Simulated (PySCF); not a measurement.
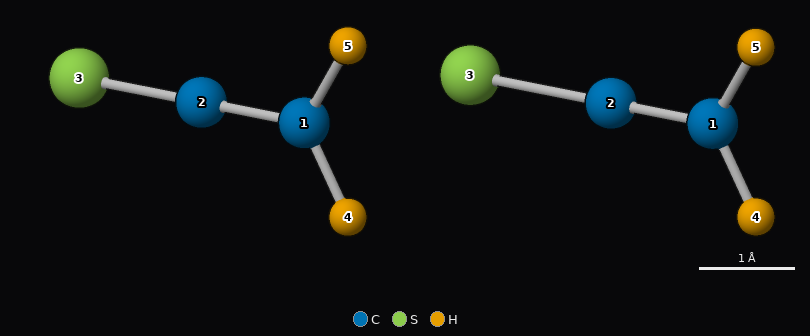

Two geometries of C2H2S, drawn at one scale. One is the start of a relaxation, the other its converged end. Style: ball-and-stick. Shown at a tilt.

Theory: PBE0-D3(BJ)/def2-SVP geometry optimisation, gas phase in PySCF 2.14.0, density-fitted response routines. 

Q: Which of the two is the end point?

A: The left one is the relaxed one. The start comes from MMFF94s. The atom that moves furthest after the best rigid fit is S3 (0.18 Å). By element the largest moves are S 0.18 Å, C 0.06 Å, H 0.04 Å. Among the contacts that change: C2–S3 1.796 → 1.559 Å, C1–C2 1.297 → 1.311 Å, C1–H4 1.083 → 1.094 Å. After 6 geometry steps the energy has fallen by 0.979 eV. Largest force component: 6.9 eV/Å at the start, 0.0076 eV/Å at the end. The run took roughly 6 core-seconds on a shared host.
